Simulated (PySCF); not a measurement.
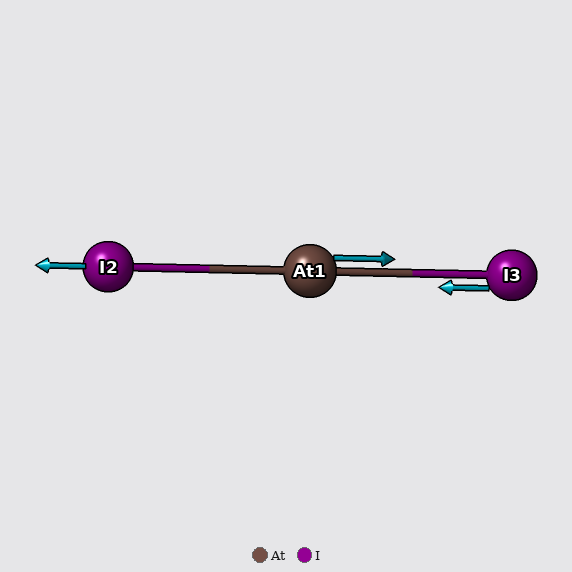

The arrows show one normal mode. The species has charge −1 and is a spin singlet. Harmonic vibrations computed with RKS-based B3LYP, At def2-SVPD with ECP60, I def2-SVPD with ECP28; scalar-relativistic core potentials; density fitting (PySCF 2.14.0) at a stationary point of the same level.

What kind of motion is it?

Answer. Mostly out-of-phase stretching of 2 At–I bonds.

At what wavenumber does it lie?

Answer. 120 cm⁻¹, symmetry σu+ in D∞h, infrared intensity 73 km/mol; it is mode 4 of 4 counted from the lowest.

Cost: the PySCF run behind this (3 atoms in its input) took 16 s of wall time on 2 threads of Intel Xeon 6975P-C (Granite Rapids). The host was shared, so the time is rough.
